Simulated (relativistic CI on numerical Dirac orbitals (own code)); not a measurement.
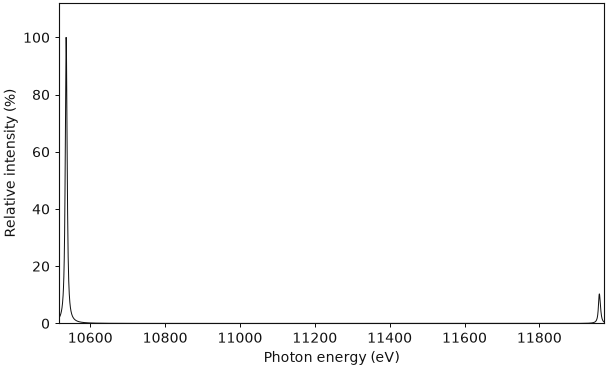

Computed core-level spectrum (absorption) of an ion of charge +3 in a field of D3d symmetry with 10Dq = 15,350, Dσ = 810, Dτ = 0 cm⁻¹. Multiplet model: relativistic Dirac–Coulomb–Breit theory, one configuration a step, Slater integrals scaled by 0.8, 80 K, Voigt broadening (Lorentzian 5 eV, Gaussian 1 eV full widths), computed with a radial Dirac CI code.

Question: Identify the element and the shell or line.

Answer: L₂,₃ X-ray absorption of Re³⁺ (rhenium, Z = 75), initial configuration [Xe] 4f¹⁴ 5d⁴. The main maxima lie at 10535.7 eV (100) and 11960.3 eV (10), heights in % of the largest; the centroid is at 10676.0 eV. The lower edge holds 0.90 of the intensity (branching ratio, edges parted at 11251 eV), and the core spin-orbit splitting of the orbitals is 1450 eV. The ground state has S = 1.33.

Note: free-ion energies, so absolute edge positions are off by a few eV from solids.
